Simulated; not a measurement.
**Run report: AlH₃BrCl, molecular dynamics (part 1 of 4)**

AlH₃BrCl, computed with RKS PBE-D4/def2-SVP.

It belongs to a series of runs on one base structure; here: dynamics from the highest image of the converged band. Figures and captions count atoms from 1; the log counts them from 0 in places.

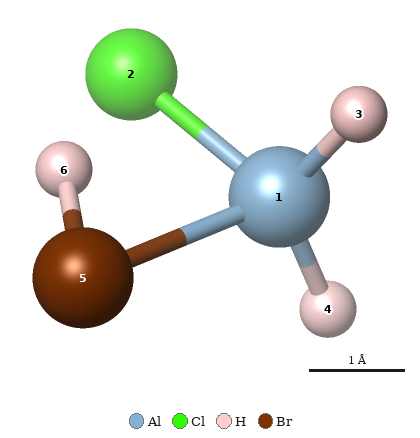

Figure 1. The input geometry (ball-and-stick view, seen at a tilt; atoms are numbered from 1 in the order of the input). Sticks mark near contacts. Bond lengths as drawn: Al–Br 2.56 Å, Al–Cl 2.30 Å, Al–H 1.59 Å and Br–H 1.64 Å.

### Key numbers

| quantity | value |
| --- | --- |
| outcome | finished |
| mean temperature over the second half | 86 K |
| trajectory | 200 steps, 100 fs |
| ensemble | nve |
| temperature in the input | 100.0 K |
| time step | 0.5 fs |
| potential energy (last step) | −89182.3602 eV |
| mean-field energy (last step) | −89182.2238 eV |
| largest force (length of the vector) (last step) | 0.728 eV/Å |
| hardware | 1 thread of Arm Neoverse V1, 24 GiB of memory available, shared host |
| wall time | 8.3 min |
| peak memory | 0.16 GiB |

### Notes

So short a trajectory is not equilibrated.

### The input
```yaml
crystal:
  periodic: [false, false, false]
  atoms:
    - { symbol: Al, position_ang: [0.013039, -0.223213, 0.052863] }
    - { symbol: Cl, position_ang: [0.007354, 0.190771, 2.313888] }
    - { symbol: H, position_ang: [1.429581, 0.107849, -0.583567] }
    - { symbol: H, position_ang: [-1.425329, 0.022161, -0.573593] }
    - { symbol: Br, position_ang: [0.092559, -2.65488, 0.83744] }
    - { symbol: H, position_ang: [0.060395, -1.470589, 1.969768] }
basis:
  gaussian: { orbitals: def2-SVP }
hamiltonian:
  xc: pbe
  dispersion: d4
md:
  timestep: 0.5
  n_steps: 200
  ensemble: nve
  temperature: 100.0
  initial_velocities: maxwell_boltzmann
  seed: 6467
```

Launched with:
```bash
dft run input.yaml --threads 1 --pin off --max-ram 2048MiB --backend cpu --events-out ev --progress --plain --runs-dir out
```

### Log
```
Engine: dft, aarch64-unknown-linux-gnu
Functional definition: PBE
  parameter kappa = 0.804
  parameter beta = 0.06672455060314922
  exchange = pbe_x(kappa = kappa, mu = beta*pi^2/3)
  correlation = pbe_c(beta = beta)
907 factors; their error is unknown
mean field evaluation 1: about -89181.4231 eV, gradient 1.6e1 eV
mean field evaluation 2: about -89181.8504 eV, gradient 1.2e1 eV
mean field evaluation 4: about -89182.3141 eV, gradient 5.2e-1 eV
mean field evaluation 8: about -89182.2337 eV, gradient 8.7e-2 eV
mean field evaluation 16: about -89182.2337 eV, gradient 2.6e-5 eV
mean field -89182.23371844 eV, -3277.3866392636 hartree, gradient 2.6e-5 eV, S^2 0.000000; 0 other end points of the search recorded, 0 dependent functions left out
the calculation of the forces begins
reference -89182.23375364 eV, -3277.3866405572 hartree; 34, 34 occupied and 49, 49 virtual orbitals, 907 factors
md step     0: t =     0.00 fs  T =   100.0 K  F+E_penalty+E_count = -89182.37459438 eV  E_kin = 0.051704 eV  conserved = -89182.32289038 eV  (24 SCF iters)
these checks for a lower state are left out or cut short: starts, cluster_reference, orbital_swaps, neighbouring_geometries, increment
907 factors; their error is unknown
mean field -89182.23319810 eV, -3277.3866201414 hartree, gradient 1.5e-5 eV, S^2 0.000000; 0 other end points of the search recorded, 0 dependent functions left out
the calculation of the forces begins
reference -89182.23323330 eV, -3277.3866214349 hartree; 34, 34 occupied and 49, 49 virtual orbitals, 907 factors
md step     1: t =     0.50 fs  T =    99.0 K  F+E_penalty+E_count = -89182.37406377 eV  E_kin = 0.051179 eV  conserved = -89182.32288475 eV  (28 SCF iters)
[... from here on the SCF iterations and repeated set-up lines of each step are left out, up to the last step ...]
md step     2: t =     1.00 fs  T =    96.0 K  F+E_penalty+E_count = -89182.37251863 eV  E_kin = 0.049647 eV  conserved = -89182.32287199 eV  (28 SCF iters)
md step     3: t =     1.50 fs  T =    91.5 K  F+E_penalty+E_count = -89182.37015516 eV  E_kin = 0.047301 eV  conserved = -89182.32285389 eV  (28 SCF iters)
md step     4: t =     2.00 fs  T =    85.9 K  F+E_penalty+E_count = -89182.36725515 eV  E_kin = 0.044422 eV  conserved = -89182.32283272 eV  (28 SCF iters)
md step     5: t =     2.50 fs  T =    79.9 K  F+E_penalty+E_count = -89182.36414867 eV  E_kin = 0.041337 eV  conserved = -89182.32281138 eV  (21 SCF iters)
md step     6: t =     3.00 fs  T =    74.2 K  F+E_penalty+E_count = -89182.36117058 eV  E_kin = 0.038378 eV  conserved = -89182.32279248 eV  (21 SCF iters)
md step     7: t =     3.50 fs  T =    69.3 K  F+E_penalty+E_count = -89182.35861827 eV  E_kin = 0.035840 eV  conserved = -89182.32277833 eV  (21 SCF iters)
md step     8: t =     4.00 fs  T =    65.7 K  F+E_penalty+E_count = -89182.35671503 eV  E_kin = 0.033944 eV  conserved = -89182.32277056 eV  (21 SCF iters)
md step     9: t =     4.50 fs  T =    63.5 K  F+E_penalty+E_count = -89182.35558405 eV  E_kin = 0.032814 eV  conserved = -89182.32276988 eV  (21 SCF iters)
md step    10: t =     5.00 fs  T =    62.8 K  F+E_penalty+E_count = -89182.35523637 eV  E_kin = 0.032460 eV  conserved = -89182.32277616 eV  (21 SCF iters)
md step    11: t =     5.50 fs  T =    63.4 K  F+E_penalty+E_count = -89182.35557356 eV  E_kin = 0.032785 eV  conserved = -89182.32278830 eV  (21 SCF iters)
md step    12: t =     6.00 fs  T =    65.0 K  F+E_penalty+E_count = -89182.35640454 eV  E_kin = 0.033600 eV  conserved = -89182.32280457 eV  (21 SCF iters)
md step    13: t =     6.50 fs  T =    67.0 K  F+E_penalty+E_count = -89182.35747330 eV  E_kin = 0.034651 eV  conserved = -89182.32282279 eV  (21 SCF iters)
md step    14: t =     7.00 fs  T =    69.0 K  F+E_penalty+E_count = -89182.35849342 eV  E_kin = 0.035653 eV  conserved = -89182.32284049 eV  (21 SCF iters)
md step    15: t =     7.50 fs  T =    70.3 K  F+E_penalty+E_count = -89182.35918556 eV  E_kin = 0.036330 eV  conserved = -89182.32285549 eV  (28 SCF iters)
md step    16: t =     8.00 fs  T =    70.5 K  F+E_penalty+E_count = -89182.35931274 eV  E_kin = 0.036447 eV  conserved = -89182.32286603 eV  (28 SCF iters)
md step    17: t =     8.50 fs  T =    69.3 K  F+E_penalty+E_count = -89182.35870977 eV  E_kin = 0.035839 eV  conserved = -89182.32287056 eV  (28 SCF iters)
md step    18: t =     9.00 fs  T =    66.6 K  F+E_penalty+E_count = -89182.35730562 eV  E_kin = 0.034437 eV  conserved = -89182.32286866 eV  (28 SCF iters)
md step    19: t =     9.50 fs  T =    62.4 K  F+E_penalty+E_count = -89182.35513388 eV  E_kin = 0.032274 eV  conserved = -89182.32286035 eV  (25 SCF iters)
md step    20: t =    10.00 fs  T =    57.0 K  F+E_penalty+E_count = -89182.35233201 eV  E_kin = 0.029486 eV  conserved = -89182.32284618 eV  (28 SCF iters)
md step    21: t =    10.50 fs  T =    50.9 K  F+E_penalty+E_count = -89182.34912878 eV  E_kin = 0.026301 eV  conserved = -89182.32282777 eV  (21 SCF iters)
md step    22: t =    11.00 fs  T =    44.5 K  F+E_penalty+E_count = -89182.34581858 eV  E_kin = 0.023011 eV  conserved = -89182.32280733 eV  (21 SCF iters)
md step    23: t =    11.50 fs  T =    38.6 K  F+E_penalty+E_count = -89182.34272642 eV  E_kin = 0.019939 eV  conserved = -89182.32278763 eV  (21 SCF iters)
md step    24: t =    12.00 fs  T =    33.6 K  F+E_penalty+E_count = -89182.34016585 eV  E_kin = 0.017394 eV  conserved = -89182.32277155 eV  (21 SCF iters)
md step    25: t =    12.50 fs  T =    30.2 K  F+E_penalty+E_count = -89182.33839539 eV  E_kin = 0.015634 eV  conserved = -89182.32276100 eV  (21 SCF iters)
md step    26: t =    13.00 fs  T =    28.7 K  F+E_penalty+E_count = -89182.33758230 eV  E_kin = 0.014824 eV  conserved = -89182.32275789 eV  (21 SCF iters)
md step    27: t =    13.50 fs  T =    29.0 K  F+E_penalty+E_count = -89182.33777557 eV  E_kin = 0.015013 eV  conserved = -89182.32276283 eV  (21 SCF iters)
md step    28: t =    14.00 fs  T =    31.2 K  F+E_penalty+E_count = -89182.33889675 eV  E_kin = 0.016122 eV  conserved = -89182.32277524 eV  (21 SCF iters)
md step    29: t =    14.50 fs  T =    34.7 K  F+E_penalty+E_count = -89182.34074886 eV  E_kin = 0.017956 eV  conserved = -89182.32279316 eV  (21 SCF iters)
md step    30: t =    15.00 fs  T =    39.1 K  F+E_penalty+E_count = -89182.34304437 eV  E_kin = 0.020230 eV  conserved = -89182.32281457 eV  (21 SCF iters)
md step    31: t =    15.50 fs  T =    43.7 K  F+E_penalty+E_count = -89182.34544384 eV  E_kin = 0.022608 eV  conserved = -89182.32283618 eV  (21 SCF iters)
md step    32: t =    16.00 fs  T =    47.9 K  F+E_penalty+E_count = -89182.34760439 eV  E_kin = 0.024749 eV  conserved = -89182.32285512 eV  (27 SCF iters)
md step    33: t =    16.50 fs  T =    51.0 K  F+E_penalty+E_count = -89182.34922599 eV  E_kin = 0.026357 eV  conserved = -89182.32286873 eV  (27 SCF iters)
md step    34: t =    17.00 fs  T =    52.6 K  F+E_penalty+E_count = -89182.35009180 eV  E_kin = 0.027216 eV  conserved = -89182.32287533 eV  (27 SCF iters)
md step    35: t =    17.50 fs  T =    52.6 K  F+E_penalty+E_count = -89182.35009512 eV  E_kin = 0.027221 eV  conserved = -89182.32287392 eV  (27 SCF iters)
md step    36: t =    18.00 fs  T =    51.0 K  F+E_penalty+E_count = -89182.34925257 eV  E_kin = 0.026387 eV  conserved = -89182.32286535 eV  (28 SCF iters)
md step    37: t =    18.50 fs  T =    48.1 K  F+E_penalty+E_count = -89182.34769806 eV  E_kin = 0.024847 eV  conserved = -89182.32285058 eV  (28 SCF iters)
md step    38: t =    19.00 fs  T =    44.2 K  F+E_penalty+E_count = -89182.34566413 eV  E_kin = 0.022832 eV  conserved = -89182.32283165 eV  (21 SCF iters)
md step    39: t =    19.50 fs  T =    39.9 K  F+E_penalty+E_count = -89182.34344938 eV  E_kin = 0.020638 eV  conserved = -89182.32281106 eV  (21 SCF iters)
md step    40: t =    20.00 fs  T =    35.9 K  F+E_penalty+E_count = -89182.34137839 eV  E_kin = 0.018587 eV  conserved = -89182.32279165 eV  (21 SCF iters)
md step    41: t =    20.50 fs  T =    32.8 K  F+E_penalty+E_count = -89182.33975801 eV  E_kin = 0.016982 eV  conserved = -89182.32277591 eV  (25 SCF iters)
md step    42: t =    21.00 fs  T =    31.1 K  F+E_penalty+E_count = -89182.33883743 eV  E_kin = 0.016071 eV  conserved = -89182.32276600 eV  (21 SCF iters)
md step    43: t =    21.50 fs  T =    31.0 K  F+E_penalty+E_count = -89182.33877539 eV  E_kin = 0.016013 eV  conserved = -89182.32276288 eV  (21 SCF iters)
md step    44: t =    22.00 fs  T =    32.6 K  F+E_penalty+E_count = -89182.33962142 eV  E_kin = 0.016854 eV  conserved = -89182.32276703 eV  (21 SCF iters)
md step    45: t =    22.50 fs  T =    35.8 K  F+E_penalty+E_count = -89182.34131014 eV  E_kin = 0.018533 eV  conserved = -89182.32277756 eV  (21 SCF iters)
md step    46: t =    23.00 fs  T =    40.4 K  F+E_penalty+E_count = -89182.34367244 eV  E_kin = 0.020879 eV  conserved = -89182.32279337 eV  (21 SCF iters)
md step    47: t =    23.50 fs  T =    45.7 K  F+E_penalty+E_count = -89182.34645757 eV  E_kin = 0.023645 eV  conserved = -89182.32281235 eV  (21 SCF iters)
md step    48: t =    24.00 fs  T =    51.3 K  F+E_penalty+E_count = -89182.34936597 eV  E_kin = 0.026534 eV  conserved = -89182.32283196 eV  (21 SCF iters)
md step    49: t =    24.50 fs  T =    56.5 K  F+E_penalty+E_count = -89182.35208704 eV  E_kin = 0.029237 eV  conserved = -89182.32284994 eV  (28 SCF iters)
md step    50: t =    25.00 fs  T =    60.9 K  F+E_penalty+E_count = -89182.35433628 eV  E_kin = 0.031472 eV  conserved = -89182.32286418 eV  (28 SCF iters)
md step    51: t =    25.50 fs  T =    63.9 K  F+E_penalty+E_count = -89182.35588928 eV  E_kin = 0.033016 eV  conserved = -89182.32287300 eV  (28 SCF iters)
md step    52: t =    26.00 fs  T =    65.2 K  F+E_penalty+E_count = -89182.35660847 eV  E_kin = 0.033733 eV  conserved = -89182.32287531 eV  (27 SCF iters)
md step    53: t =    26.50 fs  T =    65.0 K  F+E_penalty+E_count = -89182.35646037 eV  E_kin = 0.033590 eV  conserved = -89182.32287070 eV  (27 SCF iters)
md step    54: t =    27.00 fs  T =    63.2 K  F+E_penalty+E_count = -89182.35552172 eV  E_kin = 0.032662 eV  conserved = -89182.32285957 eV  (27 SCF iters)
md step    55: t =    27.50 fs  T =    60.2 K  F+E_penalty+E_count = -89182.35397298 eV  E_kin = 0.031130 eV  conserved = -89182.32284310 eV  (28 SCF iters)
md step    56: t =    28.00 fs  T =    56.6 K  F+E_penalty+E_count = -89182.35207931 eV  E_kin = 0.029256 eV  conserved = -89182.32282307 eV  (21 SCF iters)
md step    57: t =    28.50 fs  T =    52.9 K  F+E_penalty+E_count = -89182.35016036 eV  E_kin = 0.027358 eV  conserved = -89182.32280214 eV  (21 SCF iters)
md step    58: t =    29.00 fs  T =    49.8 K  F+E_penalty+E_count = -89182.34854986 eV  E_kin = 0.025767 eV  conserved = -89182.32278282 eV  (21 SCF iters)
md step    59: t =    29.50 fs  T =    47.9 K  F+E_penalty+E_count = -89182.34755273 eV  E_kin = 0.024784 eV  conserved = -89182.32276848 eV  (21 SCF iters)
md step    60: t =    30.00 fs  T =    47.7 K  F+E_penalty+E_count = -89182.34739968 eV  E_kin = 0.024639 eV  conserved = -89182.32276068 eV  (21 SCF iters)
md step    61: t =    30.50 fs  T =    49.2 K  F+E_penalty+E_count = -89182.34821457 eV  E_kin = 0.025454 eV  conserved = -89182.32276097 eV  (21 SCF iters)
md step    62: t =    31.00 fs  T =    52.7 K  F+E_penalty+E_count = -89182.34999238 eV  E_kin = 0.027223 eV  conserved = -89182.32276956 eV  (21 SCF iters)
md step    63: t =    31.50 fs  T =    57.7 K  F+E_penalty+E_count = -89182.35259688 eV  E_kin = 0.029812 eV  conserved = -89182.32278535 eV  (25 SCF iters)
md step    64: t =    32.00 fs  T =    63.8 K  F+E_penalty+E_count = -89182.35577746 eV  E_kin = 0.032971 eV  conserved = -89182.32280597 eV  (21 SCF iters)
md step    65: t =    32.50 fs  T =    70.4 K  F+E_penalty+E_count = -89182.35920392 eV  E_kin = 0.036375 eV  conserved = -89182.32282901 eV  (21 SCF iters)
md step    66: t =    33.00 fs  T =    76.7 K  F+E_penalty+E_count = -89182.36251083 eV  E_kin = 0.039660 eV  conserved = -89182.32285115 eV  (21 SCF iters)
md step    67: t =    33.50 fs  T =    82.2 K  F+E_penalty+E_count = -89182.36534825 eV  E_kin = 0.042479 eV  conserved = -89182.32286922 eV  (28 SCF iters)
md step    68: t =    34.00 fs  T =    86.2 K  F+E_penalty+E_count = -89182.36742921 eV  E_kin = 0.044548 eV  conserved = -89182.32288095 eV  (28 SCF iters)
md step    69: t =    34.50 fs  T =    88.4 K  F+E_penalty+E_count = -89182.36856656 eV  E_kin = 0.045682 eV  conserved = -89182.32288476 eV  (28 SCF iters)
md step    70: t =    35.00 fs  T =    88.6 K  F+E_penalty+E_count = -89182.36869676 eV  E_kin = 0.045816 eV  conserved = -89182.32288058 eV  (28 SCF iters)
md step    71: t =    35.50 fs  T =    87.1 K  F+E_penalty+E_count = -89182.36788505 eV  E_kin = 0.045016 eV  conserved = -89182.32286894 eV  (28 SCF iters)
md step    72: t =    36.00 fs  T =    84.1 K  F+E_penalty+E_count = -89182.36631534 eV  E_kin = 0.043464 eV  conserved = -89182.32285163 eV  (28 SCF iters)
md step    73: t =    36.50 fs  T =    80.1 K  F+E_penalty+E_count = -89182.36426323 eV  E_kin = 0.041433 eV  conserved = -89182.32283070 eV  (21 SCF iters)
md step    74: t =    37.00 fs  T =    75.9 K  F+E_penalty+E_count = -89182.36205942 eV  E_kin = 0.039250 eV  conserved = -89182.32280925 eV  (21 SCF iters)
md step    75: t =    37.50 fs  T =    72.1 K  F+E_penalty+E_count = -89182.36004435 eV  E_kin = 0.037254 eV  conserved = -89182.32278999 eV  (21 SCF iters)
md step    76: t =    38.00 fs  T =    69.1 K  F+E_penalty+E_count = -89182.35852381 eV  E_kin = 0.035748 eV  conserved = -89182.32277543 eV  (21 SCF iters)
md step    77: t =    38.50 fs  T =    67.6 K  F+E_penalty+E_count = -89182.35772930 eV  E_kin = 0.034962 eV  conserved = -89182.32276739 eV  (21 SCF iters)
md step    78: t =    39.00 fs  T =    67.7 K  F+E_penalty+E_count = -89182.35778905 eV  E_kin = 0.035022 eV  conserved = -89182.32276676 eV  (21 SCF iters)
md step    79: t =    39.50 fs  T =    69.5 K  F+E_penalty+E_count = -89182.35871353 eV  E_kin = 0.035940 eV  conserved = -89182.32277343 eV  (21 SCF iters)
md step    80: t =    40.00 fs  T =    72.7 K  F+E_penalty+E_count = -89182.36039675 eV  E_kin = 0.037610 eV  conserved = -89182.32278638 eV  (21 SCF iters)
md step    81: t =    40.50 fs  T =    77.0 K  F+E_penalty+E_count = -89182.36263242 eV  E_kin = 0.039829 eV  conserved = -89182.32280384 eV  (21 SCF iters)
md step    82: t =    41.00 fs  T =    81.8 K  F+E_penalty+E_count = -89182.36514224 eV  E_kin = 0.042319 eV  conserved = -89182.32282365 eV  (21 SCF iters)
md step    83: t =    41.50 fs  T =    86.6 K  F+E_penalty+E_count = -89182.36761128 eV  E_kin = 0.044768 eV  conserved = -89182.32284317 eV  (21 SCF iters)
md step    84: t =    42.00 fs  T =    90.6 K  F+E_penalty+E_count = -89182.36972727 eV  E_kin = 0.046867 eV  conserved = -89182.32286021 eV  (28 SCF iters)
md step    85: t =    42.50 fs  T =    93.5 K  F+E_penalty+E_count = -89182.37121708 eV  E_kin = 0.048344 eV  conserved = -89182.32287276 eV  (24 SCF iters)
md step    86: t =    43.00 fs  T =    94.8 K  F+E_penalty+E_count = -89182.37187853 eV  E_kin = 0.048999 eV  conserved = -89182.32287946 eV  (28 SCF iters)
md step    87: t =    43.50 fs  T =    94.2 K  F+E_penalty+E_count = -89182.37160357 eV  E_kin = 0.048724 eV  conserved = -89182.32287943 eV  (28 SCF iters)
md step    88: t =    44.00 fs  T =    91.9 K  F+E_penalty+E_count = -89182.37039158 eV  E_kin = 0.047519 eV  conserved = -89182.32287258 eV  (28 SCF iters)
md step    89: t =    44.50 fs  T =    88.0 K  F+E_penalty+E_count = -89182.36835099 eV  E_kin = 0.045491 eV  conserved = -89182.32285954 eV  (28 SCF iters)
md step    90: t =    45.00 fs  T =    82.9 K  F+E_penalty+E_count = -89182.36568879 eV  E_kin = 0.042847 eV  conserved = -89182.32284171 eV  (20 SCF iters)
md step    91: t =    45.50 fs  T =    77.1 K  F+E_penalty+E_count = -89182.36268798 eV  E_kin = 0.039867 eV  conserved = -89182.32282105 eV  (21 SCF iters)
md step    92: t =    46.00 fs  T =    71.3 K  F+E_penalty+E_count = -89182.35967496 eV  E_kin = 0.036875 eV  conserved = -89182.32280028 eV  (21 SCF iters)
md step    93: t =    46.50 fs  T =    66.1 K  F+E_penalty+E_count = -89182.35697863 eV  E_kin = 0.034197 eV  conserved = -89182.32278200 eV  (21 SCF iters)
md step    94: t =    47.00 fs  T =    62.1 K  F+E_penalty+E_count = -89182.35488800 eV  E_kin = 0.032119 eV  conserved = -89182.32276905 eV  (21 SCF iters)
md step    95: t =    47.50 fs  T =    59.7 K  F+E_penalty+E_count = -89182.35361119 eV  E_kin = 0.030848 eV  conserved = -89182.32276281 eV  (21 SCF iters)
md step    96: t =    48.00 fs  T =    59.0 K  F+E_penalty+E_count = -89182.35324696 eV  E_kin = 0.030483 eV  conserved = -89182.32276444 eV  (21 SCF iters)
md step    97: t =    48.50 fs  T =    59.9 K  F+E_penalty+E_count = -89182.35376894 eV  E_kin = 0.030995 eV  conserved = -89182.32277381 eV  (21 SCF iters)
md step    98: t =    49.00 fs  T =    62.4 K  F+E_penalty+E_count = -89182.35502889 eV  E_kin = 0.032239 eV  conserved = -89182.32278953 eV  (21 SCF iters)
md step    99: t =    49.50 fs  T =    65.7 K  F+E_penalty+E_count = -89182.35677817 eV  E_kin = 0.033969 eV  conserved = -89182.32280921 eV  (21 SCF iters)
md step   100: t =    50.00 fs  T =    69.4 K  F+E_penalty+E_count = -89182.35870438 eV  E_kin = 0.035874 eV  conserved = -89182.32283012 eV  (21 SCF iters)
md step   101: t =    50.50 fs  T =    72.8 K  F+E_penalty+E_count = -89182.36047648 eV  E_kin = 0.037627 eV  conserved = -89182.32284926 eV  (21 SCF iters)
md step   102: t =    51.00 fs  T =    75.3 K  F+E_penalty+E_count = -89182.36179226 eV  E_kin = 0.038928 eV  conserved = -89182.32286376 eV  (21 SCF iters)
md step   103: t =    51.50 fs  T =    76.5 K  F+E_penalty+E_count = -89182.36242128 eV  E_kin = 0.039550 eV  conserved = -89182.32287172 eV  (21 SCF iters)
md step   104: t =    52.00 fs  T =    76.1 K  F+E_penalty+E_count = -89182.36223613 eV  E_kin = 0.039364 eV  conserved = -89182.32287212 eV  (21 SCF iters)
```
